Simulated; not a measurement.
**Molecular dynamics of C2H7BSi (part 1 of 4)**

- system: C2H7BSi, SMILES CC1B[SiH2]1
- method: RKS B3LYP-D4/STO-3G

It belongs to a series of runs on one base structure; here: dynamics from the start. Figures and captions count atoms from 1; the log counts them from 0 in places.

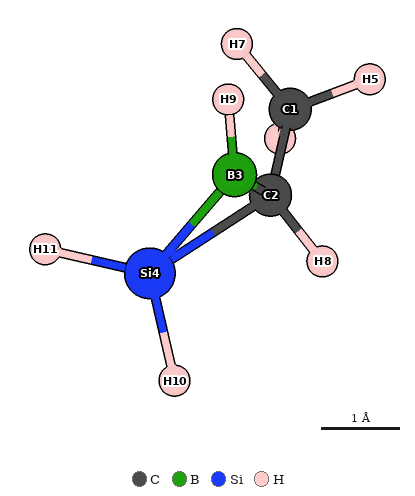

*The starting structure (ball-and-stick view, seen at a tilt; atoms are numbered from 1 in the order of the input).*

Bond lengths as drawn: B–C 1.52 Å, B–H 1.17 Å, B–Si 1.88 Å, C–C 1.55 Å, C–H 1.10 Å, C–Si 1.95 Å and H–Si 1.44 to 1.45 Å.

**Input file**
```yaml
crystal:
  periodic: [false, false, false]
  atoms:
    - { symbol: C, position_ang: [-0.142414, 1.527945, 0.065409] }
    - { symbol: C, position_ang: [0.427393, 0.110972, -0.175586] }
    - { symbol: B, position_ang: [0.727325, -0.883667, 0.938111] }
    - { symbol: Si, position_ang: [-0.337257, -1.674474, -0.390164] }
    - { symbol: H, position_ang: [0.669684, 2.248732, 0.26127] }
    - { symbol: H, position_ang: [-0.704973, 1.888244, -0.812891] }
    - { symbol: H, position_ang: [-0.820573, 1.541971, 0.932405] }
    - { symbol: H, position_ang: [1.08342, 0.090978, -1.059807] }
    - { symbol: H, position_ang: [0.785137, -0.782452, 2.100617] }
    - { symbol: H, position_ang: [0.110328, -2.146934, -1.677497] }
    - { symbol: H, position_ang: [-1.73277, -1.978415, -0.161267] }
basis:
  gaussian: { orbitals: STO-3G }
hamiltonian:
  xc: b3lyp
  dispersion: d4
md:
  timestep: 1.0
  n_steps: 150
  ensemble: nvt_nose_hoover
  temperature: 200.0
  initial_velocities: maxwell_boltzmann
  seed: 369814
  nose_hoover: { tau: 100.0, chain_length: 5 }
  masses: [{ species: H, mass: 10.0 }]
scf:
  lower_state_search: "off"
```

Run on 1 thread of Intel Xeon @ 2.50GHz (Skylake/Cascade Lake), 189 GiB of memory available, shared host.

Launch command:
```bash
dft run input.yaml --threads 1 --pin off --max-ram 2048MiB --backend cpu --events-out ev --progress --plain --runs-dir out
```

**The program's output**
```
Engine: dft, x86_64-unknown-linux-gnu
Functional definition: B3LYP
  parameter a0 = 0.2
  parameter ax = 0.72
  parameter ac = 0.81
  exchange = (1 - a0 - ax)*slater_x + ax*b88_x + a0*exact_x
  correlation = (1 - ac)*vwn_rpa_c + ac*lyp_c
these checks for a lower state are left out or cut short: stability, starts, cluster_reference, orbital_swaps, neighbouring_geometries, increment
437 factors; integrals over basis functions are off by at most 1.7e-5 eV
mean field evaluation 1: about -10613.8609 eV, gradient 1.5e1 eV
mean field evaluation 2: about -10613.7850 eV, gradient 1.6e1 eV
mean field evaluation 4: about -10614.7303 eV, gradient 4.4e-1 eV
mean field evaluation 8: about -10614.6566 eV, gradient 6.0e-3 eV
mean field -10614.65659420 eV, -390.0814349642 hartree, gradient 2.2e-6 eV, S^2 0.000000; 0 other end points of the search recorded, 0 dependent functions left out
the calculation of the forces begins
reference -10614.65678223 eV, -390.0814418743 hartree; 19, 19 occupied and 12, 12 virtual orbitals, 437 factors
md step     0: t =     0.00 fs  T =   200.0 K  F+E_penalty+E_count = -10614.98830377 eV  E_kin = 0.232668 eV  conserved = -10614.75563577 eV  (13 SCF iters)
these checks for a lower state are left out or cut short: stability, starts, cluster_reference, orbital_swaps, neighbouring_geometries, increment
437 factors; integrals over basis functions are off by at most 1.7e-5 eV
mean field evaluation 16: about -10614.7253 eV, gradient 4.1e-1 eV
mean field -10614.65130062 eV, -390.0812404288 hartree, gradient 2.3e-6 eV, S^2 0.000000; 0 other end points of the search recorded, 0 dependent functions left out
the calculation of the forces begins
reference -10614.65148870 eV, -390.0812473404 hartree; 19, 19 occupied and 12, 12 virtual orbitals, 437 factors
md step     1: t =     1.00 fs  T =   195.5 K  F+E_penalty+E_count = -10614.98304767 eV  E_kin = 0.227475 eV  conserved = -10614.75557257 eV  (18 SCF iters)
[... from here on the SCF iterations and repeated set-up lines of each step are left out, up to the last step ...]
md step     2: t =     2.00 fs  T =   183.0 K  F+E_penalty+E_count = -10614.96828823 eV  E_kin = 0.212880 eV  conserved = -10614.75540922 eV  (18 SCF iters)
md step     3: t =     3.00 fs  T =   164.5 K  F+E_penalty+E_count = -10614.94657747 eV  E_kin = 0.191399 eV  conserved = -10614.75518507 eV  (13 SCF iters)
md step     4: t =     4.00 fs  T =   143.1 K  F+E_penalty+E_count = -10614.92143655 eV  E_kin = 0.166504 eV  conserved = -10614.75494949 eV  (14 SCF iters)
md step     5: t =     5.00 fs  T =   121.9 K  F+E_penalty+E_count = -10614.89657789 eV  E_kin = 0.141863 eV  conserved = -10614.75474968 eV  (13 SCF iters)
md step     6: t =     6.00 fs  T =   103.7 K  F+E_penalty+E_count = -10614.87515865 eV  E_kin = 0.120598 eV  conserved = -10614.75462000 eV  (13 SCF iters)
md step     7: t =     7.00 fs  T =    90.0 K  F+E_penalty+E_count = -10614.85923346 eV  E_kin = 0.104750 eV  conserved = -10614.75457611 eV  (13 SCF iters)
md step     8: t =     8.00 fs  T =    81.7 K  F+E_penalty+E_count = -10614.84950944 eV  E_kin = 0.095029 eV  conserved = -10614.75461206 eV  (13 SCF iters)
md step     9: t =     9.00 fs  T =    78.1 K  F+E_penalty+E_count = -10614.84543542 eV  E_kin = 0.090911 eV  conserved = -10614.75470440 eV  (13 SCF iters)
md step    10: t =    10.00 fs  T =    78.2 K  F+E_penalty+E_count = -10614.84556984 eV  E_kin = 0.090989 eV  conserved = -10614.75481939 eV  (13 SCF iters)
md step    11: t =    11.00 fs  T =    80.4 K  F+E_penalty+E_count = -10614.84811193 eV  E_kin = 0.093498 eV  conserved = -10614.75492259 eV  (13 SCF iters)
md step    12: t =    12.00 fs  T =    83.2 K  F+E_penalty+E_count = -10614.85144352 eV  E_kin = 0.096848 eV  conserved = -10614.75498863 eV  (14 SCF iters)
md step    13: t =    13.00 fs  T =    86.0 K  F+E_penalty+E_count = -10614.85452967 eV  E_kin = 0.100013 eV  conserved = -10614.75500736 eV  (14 SCF iters)
md step    14: t =    14.00 fs  T =    88.3 K  F+E_penalty+E_count = -10614.85707319 eV  E_kin = 0.102691 eV  conserved = -10614.75498688 eV  (14 SCF iters)
md step    15: t =    15.00 fs  T =    90.4 K  F+E_penalty+E_count = -10614.85939080 eV  E_kin = 0.105174 eV  conserved = -10614.75494881 eV  (14 SCF iters)
md step    16: t =    16.00 fs  T =    92.9 K  F+E_penalty+E_count = -10614.86207800 eV  E_kin = 0.108034 eV  conserved = -10614.75491932 eV  (14 SCF iters)
md step    17: t =    17.00 fs  T =    96.0 K  F+E_penalty+E_count = -10614.86560331 eV  E_kin = 0.111720 eV  conserved = -10614.75491783 eV  (18 SCF iters)
md step    18: t =    18.00 fs  T =    99.9 K  F+E_penalty+E_count = -10614.87000052 eV  E_kin = 0.116262 eV  conserved = -10614.75495012 eV  (18 SCF iters)
md step    19: t =    19.00 fs  T =   104.2 K  F+E_penalty+E_count = -10614.87477835 eV  E_kin = 0.121181 eV  conserved = -10614.75500592 eV  (18 SCF iters)
md step    20: t =    20.00 fs  T =   108.0 K  F+E_penalty+E_count = -10614.87907521 eV  E_kin = 0.125637 eV  conserved = -10614.75506442 eV  (18 SCF iters)
md step    21: t =    21.00 fs  T =   110.7 K  F+E_penalty+E_count = -10614.88197733 eV  E_kin = 0.128735 eV  conserved = -10614.75510401 eV  (18 SCF iters)
md step    22: t =    22.00 fs  T =   111.6 K  F+E_penalty+E_count = -10614.88285319 eV  E_kin = 0.129855 eV  conserved = -10614.75511138 eV  (18 SCF iters)
md step    23: t =    23.00 fs  T =   110.8 K  F+E_penalty+E_count = -10614.88156338 eV  E_kin = 0.128854 eV  conserved = -10614.75508617 eV  (18 SCF iters)
md step    24: t =    24.00 fs  T =   108.4 K  F+E_penalty+E_count = -10614.87847306 eV  E_kin = 0.126083 eV  conserved = -10614.75503925 eV  (18 SCF iters)
md step    25: t =    25.00 fs  T =   105.1 K  F+E_penalty+E_count = -10614.87428956 eV  E_kin = 0.122229 eV  conserved = -10614.75498666 eV  (18 SCF iters)
md step    26: t =    26.00 fs  T =   101.5 K  F+E_penalty+E_count = -10614.86981758 eV  E_kin = 0.118080 eV  conserved = -10614.75494299 eV  (18 SCF iters)
md step    27: t =    27.00 fs  T =    98.3 K  F+E_penalty+E_count = -10614.86573722 eV  E_kin = 0.114310 eV  conserved = -10614.75491583 eV  (18 SCF iters)
md step    28: t =    28.00 fs  T =    95.7 K  F+E_penalty+E_count = -10614.86247710 eV  E_kin = 0.111346 eV  conserved = -10614.75490606 eV  (18 SCF iters)
md step    29: t =    29.00 fs  T =    94.0 K  F+E_penalty+E_count = -10614.86019293 eV  E_kin = 0.109351 eV  conserved = -10614.75491006 eV  (13 SCF iters)
md step    30: t =    30.00 fs  T =    93.1 K  F+E_penalty+E_count = -10614.85882673 eV  E_kin = 0.108275 eV  conserved = -10614.75492074 eV  (12 SCF iters)
md step    31: t =    31.00 fs  T =    92.8 K  F+E_penalty+E_count = -10614.85821924 eV  E_kin = 0.107970 eV  conserved = -10614.75492923 eV  (12 SCF iters)
md step    32: t =    32.00 fs  T =    93.1 K  F+E_penalty+E_count = -10614.85824988 eV  E_kin = 0.108327 eV  conserved = -10614.75492662 eV  (13 SCF iters)
md step    33: t =    33.00 fs  T =    94.0 K  F+E_penalty+E_count = -10614.85897173 eV  E_kin = 0.109406 eV  conserved = -10614.75490822 eV  (13 SCF iters)
md step    34: t =    34.00 fs  T =    95.8 K  F+E_penalty+E_count = -10614.86067699 eV  E_kin = 0.111497 eV  conserved = -10614.75487836 eV  (13 SCF iters)
md step    35: t =    35.00 fs  T =    98.9 K  F+E_penalty+E_count = -10614.86381663 eV  E_kin = 0.115040 eV  conserved = -10614.75485343 eV  (13 SCF iters)
md step    36: t =    36.00 fs  T =   103.5 K  F+E_penalty+E_count = -10614.86874006 eV  E_kin = 0.120366 eV  conserved = -10614.75485679 eV  (13 SCF iters)
md step    37: t =    37.00 fs  T =   109.5 K  F+E_penalty+E_count = -10614.87533664 eV  E_kin = 0.127353 eV  conserved = -10614.75490651 eV  (13 SCF iters)
md step    38: t =    38.00 fs  T =   116.2 K  F+E_penalty+E_count = -10614.88276970 eV  E_kin = 0.135171 eV  conserved = -10614.75500095 eV  (12 SCF iters)
md step    39: t =    39.00 fs  T =   122.3 K  F+E_penalty+E_count = -10614.88950469 eV  E_kin = 0.142312 eV  conserved = -10614.75511532 eV  (12 SCF iters)
md step    40: t =    40.00 fs  T =   126.3 K  F+E_penalty+E_count = -10614.89368908 eV  E_kin = 0.146956 eV  conserved = -10614.75521096 eV  (18 SCF iters)
md step    41: t =    41.00 fs  T =   126.8 K  F+E_penalty+E_count = -10614.89374446 eV  E_kin = 0.147547 eV  conserved = -10614.75525294 eV  (19 SCF iters)
md step    42: t =    42.00 fs  T =   123.2 K  F+E_penalty+E_count = -10614.88890995 eV  E_kin = 0.143324 eV  conserved = -10614.75522501 eV  (19 SCF iters)
md step    43: t =    43.00 fs  T =   115.7 K  F+E_penalty+E_count = -10614.87951030 eV  E_kin = 0.134585 eV  conserved = -10614.75513358 eV  (20 SCF iters)
md step    44: t =    44.00 fs  T =   105.4 K  F+E_penalty+E_count = -10614.86687239 eV  E_kin = 0.122618 eV  conserved = -10614.75500252 eV  (14 SCF iters)
md step    45: t =    45.00 fs  T =    94.0 K  F+E_penalty+E_count = -10614.85296494 eV  E_kin = 0.109348 eV  conserved = -10614.75486340 eV  (14 SCF iters)
md step    46: t =    46.00 fs  T =    83.3 K  F+E_penalty+E_count = -10614.83991693 eV  E_kin = 0.096875 eV  conserved = -10614.75474437 eV  (14 SCF iters)
md step    47: t =    47.00 fs  T =    74.8 K  F+E_penalty+E_count = -10614.82957475 eV  E_kin = 0.087031 eV  conserved = -10614.75466379 eV  (14 SCF iters)
md step    48: t =    48.00 fs  T =    69.7 K  F+E_penalty+E_count = -10614.82320147 eV  E_kin = 0.081087 eV  conserved = -10614.75462901 eV  (14 SCF iters)
md step    49: t =    49.00 fs  T =    68.4 K  F+E_penalty+E_count = -10614.82135254 eV  E_kin = 0.079618 eV  conserved = -10614.75463681 eV  (14 SCF iters)
md step    50: t =    50.00 fs  T =    71.0 K  F+E_penalty+E_count = -10614.82391230 eV  E_kin = 0.082541 eV  conserved = -10614.75467766 eV  (14 SCF iters)
md step    51: t =    51.00 fs  T =    76.7 K  F+E_penalty+E_count = -10614.83023654 eV  E_kin = 0.089243 eV  conserved = -10614.75473938 eV  (13 SCF iters)
md step    52: t =    52.00 fs  T =    84.9 K  F+E_penalty+E_count = -10614.83934098 eV  E_kin = 0.098771 eV  conserved = -10614.75481047 eV  (13 SCF iters)
md step    53: t =    53.00 fs  T =    94.6 K  F+E_penalty+E_count = -10614.85008342 eV  E_kin = 0.110004 eV  conserved = -10614.75488223 eV  (14 SCF iters)
md step    54: t =    54.00 fs  T =   104.7 K  F+E_penalty+E_count = -10614.86130773 eV  E_kin = 0.121799 eV  conserved = -10614.75494884 eV  (19 SCF iters)
md step    55: t =    55.00 fs  T =   114.4 K  F+E_penalty+E_count = -10614.87194117 eV  E_kin = 0.133090 eV  conserved = -10614.75500684 eV  (18 SCF iters)
md step    56: t =    56.00 fs  T =   122.9 K  F+E_penalty+E_count = -10614.88105059 eV  E_kin = 0.142940 eV  conserved = -10614.75505473 eV  (18 SCF iters)
md step    57: t =    57.00 fs  T =   129.4 K  F+E_penalty+E_count = -10614.88786556 eV  E_kin = 0.150569 eV  conserved = -10614.75509257 eV  (18 SCF iters)
md step    58: t =    58.00 fs  T =   133.5 K  F+E_penalty+E_count = -10614.89177480 eV  E_kin = 0.155349 eV  conserved = -10614.75512168 eV  (18 SCF iters)
md step    59: t =    59.00 fs  T =   134.8 K  F+E_penalty+E_count = -10614.89230455 eV  E_kin = 0.156788 eV  conserved = -10614.75514326 eV  (18 SCF iters)
md step    60: t =    60.00 fs  T =   132.8 K  F+E_penalty+E_count = -10614.88910254 eV  E_kin = 0.154513 eV  conserved = -10614.75515563 eV  (19 SCF iters)
md step    61: t =    61.00 fs  T =   127.5 K  F+E_penalty+E_count = -10614.88197007 eV  E_kin = 0.148312 eV  conserved = -10614.75515125 eV  (19 SCF iters)
md step    62: t =    62.00 fs  T =   118.8 K  F+E_penalty+E_count = -10614.87098323 eV  E_kin = 0.138247 eV  conserved = -10614.75511741 eV  (19 SCF iters)
md step    63: t =    63.00 fs  T =   107.3 K  F+E_penalty+E_count = -10614.85669305 eV  E_kin = 0.124861 eV  conserved = -10614.75504099 eV  (19 SCF iters)
md step    64: t =    64.00 fs  T =    94.0 K  F+E_penalty+E_count = -10614.84031740 eV  E_kin = 0.109355 eV  conserved = -10614.75491961 eV  (19 SCF iters)
md step    65: t =    65.00 fs  T =    80.5 K  F+E_penalty+E_count = -10614.82376657 eV  E_kin = 0.093613 eV  conserved = -10614.75477072 eV  (19 SCF iters)
md step    66: t =    66.00 fs  T =    68.7 K  F+E_penalty+E_count = -10614.80937108 eV  E_kin = 0.079934 eV  conserved = -10614.75462993 eV  (13 SCF iters)
md step    67: t =    67.00 fs  T =    60.6 K  F+E_penalty+E_count = -10614.79932261 eV  E_kin = 0.070484 eV  conserved = -10614.75454071 eV  (14 SCF iters)
md step    68: t =    68.00 fs  T =    57.3 K  F+E_penalty+E_count = -10614.79500759 eV  E_kin = 0.066649 eV  conserved = -10614.75453376 eV  (13 SCF iters)
md step    69: t =    69.00 fs  T =    58.9 K  F+E_penalty+E_count = -10614.79653008 eV  E_kin = 0.068571 eV  conserved = -10614.75461185 eV  (13 SCF iters)
md step    70: t =    70.00 fs  T =    64.5 K  F+E_penalty+E_count = -10614.80265728 eV  E_kin = 0.075079 eV  conserved = -10614.75474747 eV  (13 SCF iters)
md step    71: t =    71.00 fs  T =    72.3 K  F+E_penalty+E_count = -10614.81122955 eV  E_kin = 0.084088 eV  conserved = -10614.75489432 eV  (13 SCF iters)
md step    72: t =    72.00 fs  T =    80.2 K  F+E_penalty+E_count = -10614.81986574 eV  E_kin = 0.093272 eV  conserved = -10614.75500675 eV  (13 SCF iters)
md step    73: t =    73.00 fs  T =    86.6 K  F+E_penalty+E_count = -10614.82667966 eV  E_kin = 0.100773 eV  conserved = -10614.75505489 eV  (13 SCF iters)
md step    74: t =    74.00 fs  T =    90.8 K  F+E_penalty+E_count = -10614.83076147 eV  E_kin = 0.105669 eV  conserved = -10614.75503265 eV  (13 SCF iters)
md step    75: t =    75.00 fs  T =    92.9 K  F+E_penalty+E_count = -10614.83229910 eV  E_kin = 0.108114 eV  conserved = -10614.75495563 eV  (13 SCF iters)
md step    76: t =    76.00 fs  T =    93.8 K  F+E_penalty+E_count = -10614.83235870 eV  E_kin = 0.109131 eV  conserved = -10614.75485321 eV  (13 SCF iters)
md step    77: t =    77.00 fs  T =    94.7 K  F+E_penalty+E_count = -10614.83243915 eV  E_kin = 0.110179 eV  conserved = -10614.75475860 eV  (13 SCF iters)
md step    78: t =    78.00 fs  T =    96.8 K  F+E_penalty+E_count = -10614.83395384 eV  E_kin = 0.112649 eV  conserved = -10614.75469971 eV  (13 SCF iters)
md step    79: t =    79.00 fs  T =   100.9 K  F+E_penalty+E_count = -10614.83778447 eV  E_kin = 0.117421 eV  conserved = -10614.75469265 eV  (13 SCF iters)
md step    80: t =    80.00 fs  T =   107.1 K  F+E_penalty+E_count = -10614.84401420 eV  E_kin = 0.124597 eV  conserved = -10614.75473881 eV  (13 SCF iters)
md step    81: t =    81.00 fs  T =   114.7 K  F+E_penalty+E_count = -10614.85189216 eV  E_kin = 0.133455 eV  conserved = -10614.75482493 eV  (14 SCF iters)
md step    82: t =    82.00 fs  T =   122.6 K  F+E_penalty+E_count = -10614.86002579 eV  E_kin = 0.142634 eV  conserved = -10614.75492795 eV  (13 SCF iters)
md step    83: t =    83.00 fs  T =   129.4 K  F+E_penalty+E_count = -10614.86673929 eV  E_kin = 0.150480 eV  conserved = -10614.75502047 eV  (20 SCF iters)
md step    84: t =    84.00 fs  T =   133.6 K  F+E_penalty+E_count = -10614.87050709 eV  E_kin = 0.155476 eV  conserved = -10614.75507707 eV  (20 SCF iters)
md step    85: t =    85.00 fs  T =   134.6 K  F+E_penalty+E_count = -10614.87035963 eV  E_kin = 0.156638 eV  conserved = -10614.75508042 eV  (20 SCF iters)
md step    86: t =    86.00 fs  T =   132.2 K  F+E_penalty+E_count = -10614.86616888 eV  E_kin = 0.153813 eV  conserved = -10614.75502431 eV  (20 SCF iters)
md step    87: t =    87.00 fs  T =   127.0 K  F+E_penalty+E_count = -10614.85875285 eV  E_kin = 0.147780 eV  conserved = -10614.75491593 eV  (20 SCF iters)
md step    88: t =    88.00 fs  T =   120.5 K  F+E_penalty+E_count = -10614.84976888 eV  E_kin = 0.140157 eV  conserved = -10614.75477494 eV  (20 SCF iters)
md step    89: t =    89.00 fs  T =   114.4 K  F+E_penalty+E_count = -10614.84140650 eV  E_kin = 0.133100 eV  conserved = -10614.75463038 eV  (14 SCF iters)
md step    90: t =    90.00 fs  T =   110.8 K  F+E_penalty+E_count = -10614.83592783 eV  E_kin = 0.128853 eV  conserved = -10614.75451456 eV  (14 SCF iters)
md step    91: t =    91.00 fs  T =   111.1 K  F+E_penalty+E_count = -10614.83514578 eV  E_kin = 0.129230 eV  conserved = -10614.75445737 eV  (14 SCF iters)
```

Time and hardware: the B3LYP-D4/STO-3G dynamics run behind this (11 atoms in its input) took 12 min (wall time) on one thread of Intel Xeon at 2.5 GHz (Skylake/Cascade Lake). The machine was shared, and the program was a development build.
